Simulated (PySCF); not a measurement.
# Run report: O₃, core-level calculation

- system: O₃ (ozone), SMILES O=[O+][O-]
- method: delta-SCF UKS SCAN, cc-pCVTZ on the ionised atom, pcseg-1 elsewhere, spin-free X2C (PySCF 2.14.0)

Figures and captions count atoms from 1; the log counts them from 0 in places.

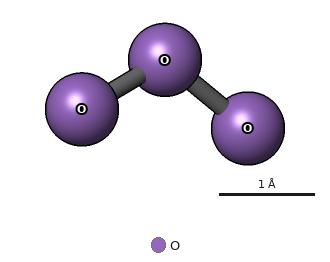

**Figure 1.** The structure as given in the input (ball-and-stick view, seen at a tilt). Bond lengths as drawn: O–O 1.23 Å.

## Input
```
{"job": {"kind": "xps", "basis": "cc-pCVTZ"}, "charge": 0, "multiplicity": 1}
O     -0.970664    -0.309799     0.014052
O      0.022806     0.420250    -0.038471
O      1.139629    -0.104174    -0.056109
```

The first line tells a small driver script what to run in PySCF; the rest is the geometry in Å.

Run on 1 CPU thread, shared host.

Launched with:
```bash
OMP_NUM_THREADS=1 python <driver script> task.json out
```

## Log
```
ground state, core basis on atom 0 (O), 71 functions
  cycle   1  E = -225.35785499  |g| = 8.97e-01
  cycle   2  E = -224.52606523  |g| = 2.27e+00
  cycle   3  E = -225.13811497  |g| = 1.26e+00
  cycle   4  E = -225.48682363  |g| = 1.29e-01
  cycle   5  E = -225.48972425  |g| = 2.87e-02
  cycle   6  E = -225.48988036  |g| = 6.29e-03
  cycle   7  E = -225.48988745  |g| = 1.88e-03
  cycle   8  E = -225.48988737  |g| = 1.95e-04
  E(ground) = -225.49418626 Eh
hole in O 1s of atom 0
  cycle   1  E = -204.77665496  |g| = 2.21e+00
  cycle   2  E = -201.84796011  |g| = 3.23e+00
  cycle   3  E = -203.97868800  |g| = 1.90e+00
  cycle   4  E = -205.40780647  |g| = 6.85e-01
  cycle   5  E = -205.55436621  |g| = 2.76e-01
  cycle   6  E = -205.57150762  |g| = 1.61e-01
  cycle   7  E = -205.58109414  |g| = 2.88e-02
  cycle   8  E = -205.58192021  |g| = 1.24e-02
  cycle   9  E = -205.58249653  |g| = 1.09e-02
  cycle  10  E = -205.58320197  |g| = 3.72e-03
  cycle  11  E = -205.58320455  |g| = 1.72e-03
  cycle  12  E = -205.58321654  |g| = 5.81e-04
  cycle  13  E = -205.58321687  |g| = 3.17e-04
  E(ion) = -205.58897795 Eh   <S^2> = 0.9565   hole on atom = 1.000   binding energy = 541.648 eV
ground state, core basis on atom 1 (O), 71 functions
  cycle   1  E = -225.49198190  |g| = 1.53e-01
  cycle   2  E = -225.40455199  |g| = 6.55e-01
  cycle   3  E = -225.49134823  |g| = 1.63e-01
  cycle   4  E = -225.49637925  |g| = 7.11e-03
  cycle   5  E = -225.49638440  |g| = 3.02e-03
  cycle   6  E = -225.49638607  |g| = 8.15e-04
  cycle   7  E = -225.49638620  |g| = 1.41e-04
  E(ground) = -225.50119263 Eh
hole in O 1s of atom 1
  cycle   1  E = -204.59805371  |g| = 2.21e+00
  cycle   2  E = -203.30713029  |g| = 2.70e+00
  cycle   3  E = -205.11821924  |g| = 9.27e-01
  cycle   4  E = -205.27984234  |g| = 5.05e-01
  cycle   5  E = -204.58083015  |g| = 1.24e+00
  cycle   6  E = -205.38015927  |g| = 2.79e-02
  cycle   7  E = -205.38025429  |g| = 2.79e-02
  cycle   8  E = -205.38103036  |g| = 1.95e-02
  cycle   9  E = -205.38098456  |g| = 1.88e-02
  cycle  10  E = -205.38042103  |g| = 3.14e-03
  cycle  11  E = -205.38041466  |g| = 3.90e-03
  cycle  12  E = -205.38042714  |g| = 1.84e-03
  cycle  13  E = -205.38044364  |g| = 2.70e-03
  cycle  14  E = -205.38041778  |g| = 1.74e-03
  cycle  15  E = -205.38041857  |g| = 8.44e-04
  cycle  16  E = -205.38042034  |g| = 7.51e-04
  cycle  17  E = -205.38041618  |g| = 5.15e-04
  cycle  18  E = -205.38041391  |g| = 2.75e-04
  E(ion) = -205.38646479 Eh   <S^2> = 0.7727   hole on atom = 1.000   binding energy = 547.350 eV
```

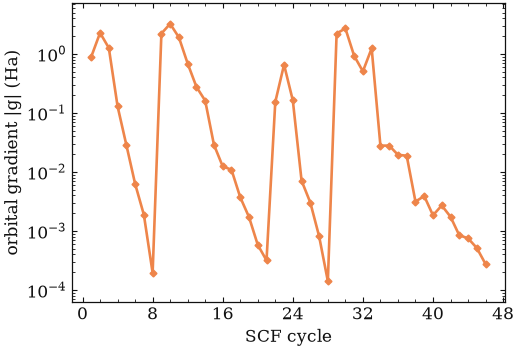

**Figure 2.** Convergence of the self-consistent field: orbital gradient |g| against the SCF cycle. All cycles printed in the log are drawn one after another.

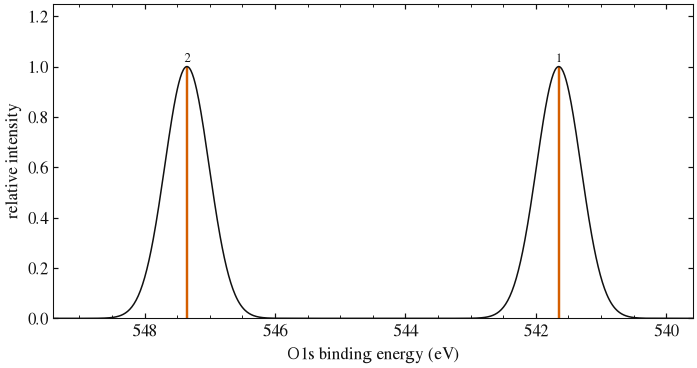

**Figure 3.** O1s binding energies by ΔSCF of the atoms computed, labelled by atom number, with a Gaussian envelope of 0.8 eV full width. They run from 541.65 eV (atom 1) to 547.35 eV (atom 2).

## Summary

- outcome: converged
- wall time: 3.8 s
- peak memory: 0.3 GiB

## Notes

The core-hole state is spin-contaminated.

Hardware: one thread of Arm Neoverse N1. The machine was shared with other jobs.
